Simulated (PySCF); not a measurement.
```xyz
17

C    -2.1881   -2.2108    0.0143
C    -2.0397   -0.8974   -0.0660
Si   -0.3918   -0.0357    0.0538
S     1.1943   -1.4560    0.3810
C     2.6632   -0.4199    0.1027
C    -0.2499    1.7356    0.6906
C    -0.0521    1.5944   -0.8339
H    -3.1532   -2.6875   -0.0536
H    -1.3412   -2.8630    0.1532
H    -2.9061   -0.2659   -0.2038
H     3.5236   -1.0403    0.3303
H     2.6409    0.4394    0.7643
H     2.6959   -0.1065   -0.9357
H     0.6159    2.0678    1.2469
H    -1.1356    2.2735    0.9956
H    -0.8177    2.0459   -1.4475
H     0.9346    1.8383   -1.2022
```

Geometry: GFN2-xTB.

These are results of PySCF 2.14.0, PBE0/pcSseg-1, SCF density, gas phase, non-relativistic, not measurements.

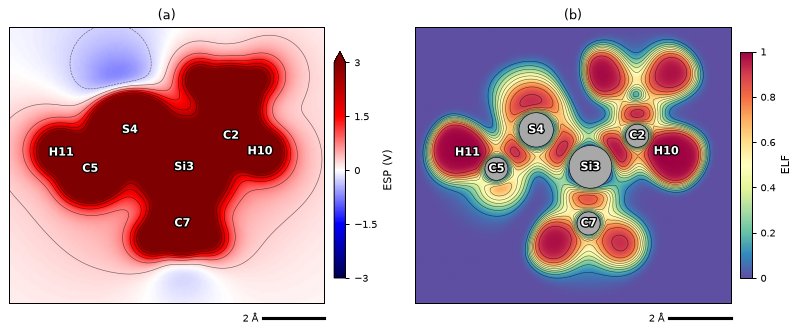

C5H10SSi. (a) electrostatic potential; (b) electron localisation function on the plane of atoms S4, C5 and H11. Grey discs cover the atomic cores in the ELF map.

Q: Interpret the plot.

A: The plane passes through C, Si, S and H nuclei.
C–S (1.82 Å): the ELF peaks at about 0.90 between the atoms, as expected for a shared electron pair.
C–Si (1.86 Å): the ELF peaks at about 0.95 between the atoms; a covalent bond.
Si–S (2.15 Å): the ELF peaks at about 0.95 between the atoms: a shared electron pair.
C–H (1.08 Å): the ELF climbs to about 1 towards the hydrogen, as it does in any bond to H: an ordinary covalent bond to hydrogen.
The ELF also peaks beside S4, away from the bonds: lone-pair regions.
Outside the dense part of the molecule the potential is most negative (−0.7 V) near S4.

Time and hardware: the PBE0/pcSseg-1 NMR shielding run behind this (17 atoms in its input) needed 93 s on one thread of Intel Xeon at 2.5 GHz, with a peak memory of 0.88 GiB. The host was shared with other jobs.
